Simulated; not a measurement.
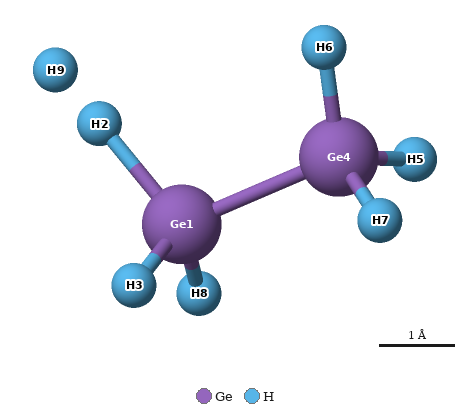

The input geometry (ball-and-stick view, seen at a tilt; atoms are numbered from 1 in the order of the input). Sticks mark near contacts. Bond lengths as drawn: Ge–Ge 2.40 Å and Ge–H 1.55 to 1.80 Å.

Geometry relaxation of Ge2H7

- system: Ge2H7, multiplicity 2
- method: UKS PBE0/def2-SVP

The input holds or restrains some coordinates. It belongs to a series of runs on one base structure; here: pulled along the bonds that form and break, towards end A. Figures and captions count atoms from 1; the log counts them from 0 in places.

Input:
```yaml
crystal:
  periodic: [false, false, false]
  atoms:
    - { symbol: Ge, position_ang: [0.0, 0.0, 0.0] }
    - { symbol: H, position_ang: [0.0, 0.0, 1.8] }
    - { symbol: H, position_ang: [1.4616, 0.0, -0.5162] }
    - { symbol: Ge, position_ang: [-1.1304, 1.9584, -0.7992] }
    - { symbol: H, position_ang: [-2.6003, 1.6043, -1.1405] }
    - { symbol: H, position_ang: [-1.1048, 3.0541, 0.2968] }
    - { symbol: H, position_ang: [-0.4177, 2.4843, -2.0712] }
    - { symbol: H, position_ang: [-0.73, -1.2648, -0.5162] }
    - { symbol: H, position_ang: [0.0, 0.0, 2.76] }
magnetization:
  spin_polarized: true
  initial_magnetization: 1
basis:
  gaussian: { orbitals: def2-SVP }
hamiltonian:
  xc: pbe0
relax:
  f_tol: 0.15
  max_steps: 25
  restrain:
    - { distance: [1, 8], at: 1.86, k: 30.0 }
    - { distance: [0, 1], at: 1.55, k: 30.0 }
```

Run on 4 threads of AMD EPYC (Zen 3), 24 GiB of memory available, shared host.

Command:
```bash
dft run input.yaml --threads 4 --pin off --max-ram 5120MiB --backend cpu --events-out ev --progress --plain --runs-dir out
```

What the program printed:
```
The last accepted step is kept in [file] (removed where the run ends without a failure and the disk answers)
Engine: dft, x86_64-unknown-linux-gnu
Functional definition: PBE0
  parameter a = 0.25
  parameter kappa = 0.804
  parameter beta = 0.06672455060314922
  exchange = (1 - a)*pbe_x(kappa = kappa, mu = beta*pi^2/3) + a*exact_x
  correlation = pbe_c(beta = beta)
1069 factors; integrals over basis functions are off by at most 5.6e-4 eV
mean field evaluation 1: about -113118.8561 eV, gradient 1.2e1 eV
mean field evaluation 2: about -113119.0892 eV, gradient 1.1e1 eV
mean field evaluation 4: about -113119.2963 eV, gradient 3.4e-1 eV
mean field evaluation 8: about -113119.3006 eV, gradient 2.2e-2 eV
mean field -113119.30063926 eV, -4157.0576234769 hartree, gradient 8.5e-5 eV, S^2 0.758507; 0 other end points of the search recorded, 0 dependent functions left out
the calculation of the forces begins
reference -113119.30067039 eV, -4157.0576246208 hartree; 36, 35 occupied and 63, 64 virtual orbitals, 1069 factors
relax step   1: F+E_penalty+E_count = -113119.30063926 eV  Δ(F+E_penalty+E_count) = +0.000e0 eV  max|allowed force component| = 1.552e0 eV/Å  E_restraint = 13.08750000 eV  max|allowed force component, restraints' pulls added| = 3.295e1 eV/Å  Δτ_max = 0.0000 Å  (26 SCF iters, accepted)
  distance H 1 - H 8 = 0.9600 Å
  distance Ge 0 - H 1 = 1.8000 Å
these checks for a lower state are left out or cut short: starts, cluster_reference, orbital_swaps, neighbouring_geometries, increment
1069 factors; integrals over basis functions are off by at most 8.2e-4 eV
mean field evaluation 16: about -113118.2285 eV, gradient 7.4e0 eV
mean field -113118.99277659 eV, -4157.0463097327 hartree, gradient 3.8e-5 eV, S^2 0.756059; 0 other end points of the search recorded, 0 dependent functions left out
the calculation of the forces begins
reference -113118.99280948 eV, -4157.0463109412 hartree; 36, 35 occupied and 63, 64 virtual orbitals, 1069 factors
relax step   2: F+E_penalty+E_count = -113118.99277659 eV  Δ(F+E_penalty+E_count) = +3.079e-1 eV  max|allowed force component| = 2.226e-1 eV/Å  E_restraint = 3.82871172 eV  max|allowed force component, restraints' pulls added| = 1.647e1 eV/Å  Δτ_max = 0.1991 Å  (31 SCF iters, accepted)
  distance H 1 - H 8 = 1.3577 Å
  distance Ge 0 - H 1 = 1.6038 Å
these checks for a lower state are left out or cut short: starts, cluster_reference, orbital_swaps, neighbouring_geometries, increment
1069 factors; integrals over basis functions are off by at most 7.3e-4 eV
mean field -113118.93671669 eV, -4157.0442495692 hartree, gradient 1.2e-5 eV, S^2 0.751509; 0 other end points of the search recorded, 0 dependent functions left out
the calculation of the forces begins
reference -113118.93675000 eV, -4157.0442507932 hartree; 36, 35 occupied and 63, 64 virtual orbitals, 1069 factors
relax step   3: F+E_penalty+E_count = -113118.93671669 eV  Δ(F+E_penalty+E_count) = +5.606e-2 eV  max|allowed force component| = 1.095e0 eV/Å  E_restraint = 0.39634497 eV  max|allowed force component, restraints' pulls added| = 4.666e0 eV/Å  Δτ_max = 0.1986 Å  (30 SCF iters, accepted)
  distance H 1 - H 8 = 1.7080 Å
  distance Ge 0 - H 1 = 1.4925 Å
these checks for a lower state are left out or cut short: starts, cluster_reference, orbital_swaps, neighbouring_geometries, increment
1069 factors; integrals over basis functions are off by at most 8.6e-4 eV
mean field evaluation 32: about -113118.9973 eV, gradient 2.6e-5 eV
mean field -113118.99729901 eV, -4157.0464759285 hartree, gradient 4.0e-5 eV, S^2 0.751026; 0 other end points of the search recorded, 0 dependent functions left out
the calculation of the forces begins
reference -113118.99733277 eV, -4157.0464771691 hartree; 36, 35 occupied and 63, 64 virtual orbitals, 1069 factors
relax step   4: F+E_penalty+E_count = -113118.99729901 eV  Δ(F+E_penalty+E_count) = -6.058e-2 eV  max|allowed force component| = 5.972e-2 eV/Å  E_restraint = 0.00005707 eV  max|allowed force component, restraints' pulls added| = 4.953e-2 eV/Å  Δτ_max = 0.1941 Å  (28 SCF iters, accepted)
  distance H 1 - H 8 = 1.8615 Å
  distance Ge 0 - H 1 = 1.5488 Å
```

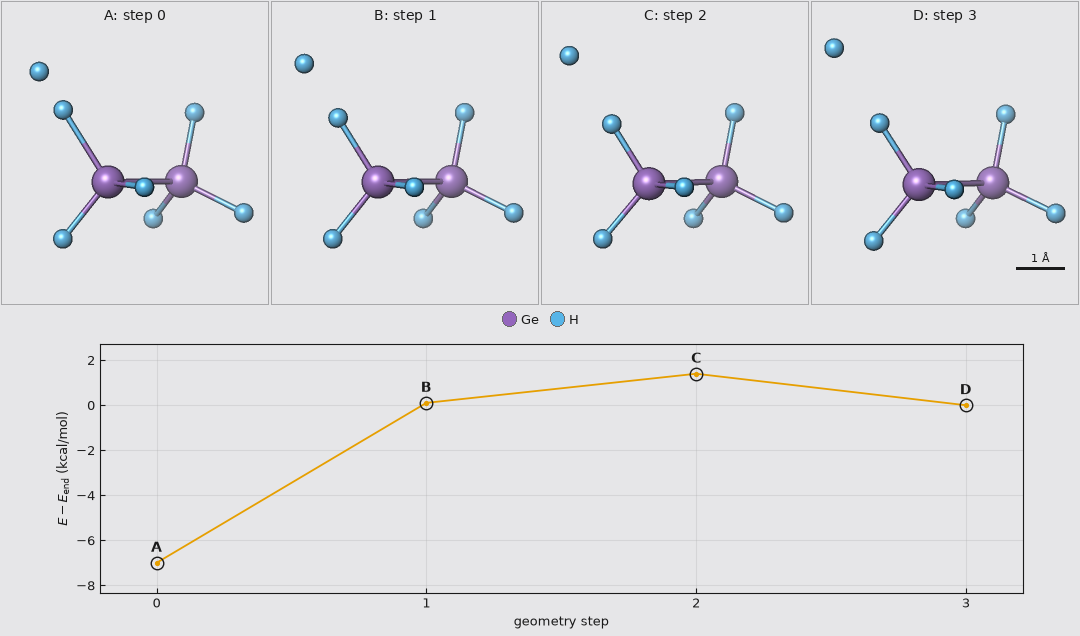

Frames of the restrained relaxation (ball-and-stick view, seen at a tilt) above the curves, on which the letters mark them (the first geometry is step 0 here and step 1 in the log).

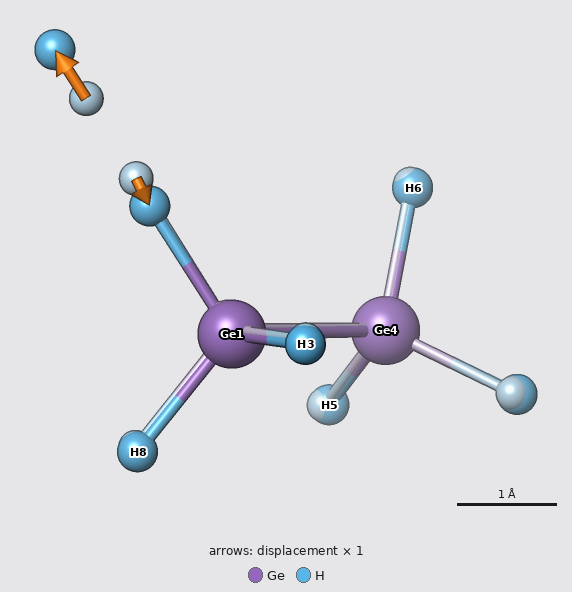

Start (faint) and end (solid) with the displacements as orange arrows, at true length (ball-and-stick view, seen at a tilt). The two geometries are laid on each other by the best rigid fit. The largest move after the best rigid fit is that of H9, 0.59 Å. By element the largest moves are H 0.59 Å, Ge 0.06 Å. Among the contacts that change: Ge1–H2 1.800 → 1.549 Å, Ge1–Ge4 2.398 → 2.425 Å, Ge1–H3 1.550 → 1.540 Å. Over 3 geometry steps the energy rises by 7.00 kcal/mol. The largest force component goes from 1.6 to 0.06 eV/Å. (Atoms are counted from 1 in the order of the input.)

```
1069 factors; integrals over basis functions are off by at most 8.6e-4 eV
mean field -113118.99729901 eV, -4157.0464759285 hartree, gradient 4.0e-5 eV, S^2 0.751026; 1 other end points of the search recorded, 0 dependent functions left out
the calculation of the forces begins
reference -113118.99733277 eV, -4157.0464771691 hartree; 36, 35 occupied and 63, 64 virtual orbitals, 1069 factors
Total energy: -113118.99733277 eV, -4157.0464771691 hartree
Atom 0 at     0.009276    -0.016104    -0.058647 Å, force     0.006044    -0.013851    -0.013789 eV/Å
Atom 1 at     0.016072    -0.040512     1.489954 Å, force    -0.001809    -0.015515    -0.038640 eV/Å
Atom 2 at     1.466787    -0.032560    -0.555164 Å, force     0.004828    -0.001994     0.009131 eV/Å
Atom 3 at    -1.137880     1.972636    -0.837930 Å, force    -0.020994     0.039091     0.008694 eV/Å
Atom 4 at    -2.608101     1.654956    -1.163168 Å, force    -0.013744    -0.007433    -0.005636 eV/Å
Atom 5 at    -1.111303     3.057622     0.253791 Å, force     0.012692     0.014716     0.003439 eV/Å
Atom 6 at    -0.465768     2.539557    -2.101065 Å, force     0.000807    -0.012651    -0.017395 eV/Å
Atom 7 at    -0.698363    -1.286563    -0.565544 Å, force     0.011267    -0.001256    -0.005527 eV/Å
Atom 8 at     0.007681    -0.012733     3.351272 Å, force     0.000909    -0.001108     0.059722 eV/Å
Dipole moment:     0.001722    -0.002383    -0.025460 e Å
```

Trajectory as extended XYZ (Å, eV, eV/Å), 4 frames, from step=1 to step=4:
```
9
Properties=species:S:1:pos:R:3:forces:R:3 step=1 energy=-113119.30064
Ge    0.0000    0.0000    0.0000    0.1063  -0.1919  -0.6421
H     0.0000    0.0000    1.8000    0.0071  -0.0257   1.5519
H     1.4616    0.0000   -0.5162   -0.0489  -0.0895   0.1102
Ge   -1.1304    1.9584   -0.7992   -0.1924   0.2954  -0.0774
H    -2.6003    1.6043   -1.1405    0.1573   0.1000   0.0445
H    -1.1048    3.0541    0.2968   -0.0328  -0.0696  -0.1766
H    -0.4177    2.4843   -2.0712   -0.1132   0.0081   0.1274
H    -0.7300   -1.2648   -0.5162    0.1055  -0.0162   0.0837
H     0.0000    0.0000    2.7600    0.0112  -0.0107  -1.0216
9
Properties=species:S:1:pos:R:3:forces:R:3 step=2 energy=-113118.99278
Ge    0.0011   -0.0022   -0.0023    0.1005  -0.1509  -0.0910
H     0.0002   -0.0005    1.6015    0.0213  -0.0590   0.2184
H     1.4615   -0.0018   -0.5144   -0.0840  -0.0731   0.1017
Ge   -1.1328    1.9621   -0.8002   -0.1100   0.1936  -0.0662
H    -2.5985    1.6060   -1.1399    0.1006   0.0985   0.0188
H    -1.1055    3.0538    0.2943   -0.0310  -0.0354  -0.1348
H    -0.4195    2.4849   -2.0696   -0.1107   0.0072   0.0966
H    -0.7283   -1.2658   -0.5149    0.1095   0.0227   0.0791
H     0.0002   -0.0002    2.9591    0.0038  -0.0036  -0.2226
9
Properties=species:S:1:pos:R:3:forces:R:3 step=3 energy=-113118.93672
Ge    0.0029   -0.0042   -0.0427    0.0277  -0.0468  -0.8291
H     0.0012   -0.0036    1.4498    0.0168  -0.0526   1.0948
H     1.4625   -0.0042   -0.5148    0.0705  -0.0670  -0.0771
Ge   -1.1356    1.9674   -0.8032   -0.0576   0.0994  -0.1341
H    -2.5971    1.6094   -1.1402    0.0292   0.1002  -0.0015
H    -1.1065    3.0538    0.2909   -0.0188  -0.0104  -0.0796
H    -0.4228    2.4857   -2.0682   -0.1023   0.0744   0.0176
H    -0.7264   -1.2680   -0.5159    0.0336  -0.0964  -0.0957
H     0.0002    0.0000    3.1577    0.0011  -0.0009   0.1047
9
Properties=species:S:1:pos:R:3:forces:R:3 step=4 energy=-113118.99730
Ge    0.0093   -0.0161   -0.0586    0.0060  -0.0139  -0.0138
H     0.0161   -0.0405    1.4900   -0.0018  -0.0155  -0.0386
H     1.4668   -0.0326   -0.5552    0.0048  -0.0020   0.0091
Ge   -1.1379    1.9726   -0.8379   -0.0210   0.0391   0.0087
H    -2.6081    1.6550   -1.1632   -0.0137  -0.0074  -0.0056
H    -1.1113    3.0576    0.2538    0.0127   0.0147   0.0034
H    -0.4658    2.5396   -2.1011    0.0008  -0.0127  -0.0174
H    -0.6984   -1.2866   -0.5655    0.0113  -0.0013  -0.0055
H     0.0077   -0.0127    3.3513    0.0009  -0.0011   0.0597
```

Summary:

| quantity | value |
| --- | --- |
| outcome | converged under the restraints of the input |
| total energy | −113118.9973 eV |
| mean-field energy | −113118.9973 eV |
| ⟨S²⟩ | 0.751 |
| largest force (length of the vector) at the end, held atoms and coordinates included | 0.060 eV/Å |
| wall time | 8.3 s (CPU time 30 s) |
| peak memory | 0.34 GiB |
